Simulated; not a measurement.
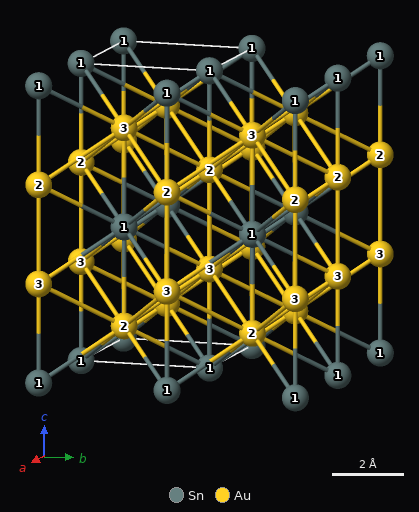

Crystalline SnAu$_{2}$ (a generated structure, set up in I4/mmm), before the relaxation. Style: ball-and-stick. Shown: the conventional cell (2 times the calculation's cell), repeated 2 × 2 × 1 with one cell outlined, slightly off an axis. Lengths and directions refer to the drawn axes.

The calculation used DFT PBE, scalar-relativistic, plane waves, PAW.

Input file:
```yaml
crystal:
  lattice:
    - [-1.9057783983, 1.9057783983, 4.2554744289]
    - [1.9057783983, -1.9057783983, 4.2554744289]
    - [1.9057783983, 1.9057783983, -4.2554744289]
  atoms:
    - { symbol: Sn, position: [0.0, 0.0, 0.0] }
    - { symbol: Au, position: [0.6667513404, 0.6667513404, 0.0] }
    - { symbol: Au, position: [0.3332486596, 0.3332486596, 0.0] }
basis:
  ecutwfc: 420
kpoints:
  mp_grid: { grid: [16, 16, 16] }
hamiltonian:
  xc: pbe
scf:
  occupations: { method: gaussian, width: 0.1 }
output:
  forces: true
  stress: true
  eigenvalues: true
relax:
  adjacent_minimum: "off"
  f_tol: 0.005
  max_steps: 80
  cell: { stress_tol: 0.05 }
```

Launched with:
```bash
dft run input.yaml --threads 2 --pin off --max-ram 6144MiB --backend cpu --events-out ev --progress --plain --runs-dir out
```

Question: What does the optimiser find from here?

Answer: After 4 accepted moves (5 points after the start) the energy has fallen by 0.3 meV per atom. Largest force component: 0.055 eV/Å at the start, 0.0035 eV/Å at the end. The pressure goes from 0.41 to −0.01 GPa. At 1 point the geometry stayed and the basis and grid were re-selected for the new cell (energy shift of less than 0.05 meV per atom at most each time). The largest moves relative to the cell, 0.005 Å, are those of Au2 and Au3. Au3 goes along −c. Sn stays in place. The volume changes by +0.3 %, with a = b 3.812 → 3.806 Å (−0.1 %), c 8.511 → 8.557 Å (+0.5 %). Among the contacts that change: Au2–Au3 2.838 → 2.863 Å, Sn1–Au2 2.836 → 2.847 Å, Au2–Au3 (another image) 3.045 → 3.041 Å. The space group stays I4/mmm (No. 139). The run took 100 s on 2 threads of Intel(R) Xeon(R) Platinum 8259CL CPU @ 2.50GHz (Skylake/Cascade Lake), on a shared host, peak memory 0.83 GiB.

Final geometry:

```
CELL_PARAMETERS angstrom
-1.90301 1.90301 4.27855
1.90301 -1.90301 4.27855
1.90301 1.90301 -4.27855
ATOMIC_POSITIONS crystal
Sn 0.00000 0.00000 0.00000
Au 0.66731 0.66731 0.00000
Au 0.33269 0.33269 0.00000
```
